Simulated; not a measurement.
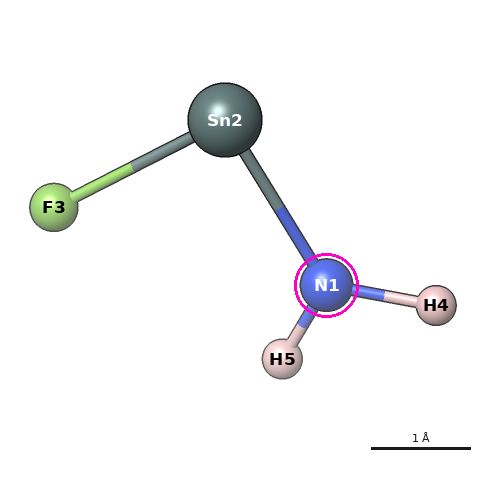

Figure made from data computed with an electronic-structure code.

Orthographic view. Atoms fade into the background with distance from the viewer. Geometry: atoms displaced at random (about 0.06 Å) from a stationary point of PBE0-D4.

Which atoms are bonded to the circled atom?

Answer. The circled atom is N1; it is bonded to Sn2, H4, H5.

Which two atoms are farthest apart in space?

Answer. F3 and H4, 4.01 Å.

Which atom is nearest the viewer?

Answer. Sn2, 0.6 Å in front of the mean position.

Run time: the PBE-D4/def2-TZVPP run behind this (5 atoms in its input) took 2.6 s of wall time on 2 threads (processor not recorded). The program was a development build.
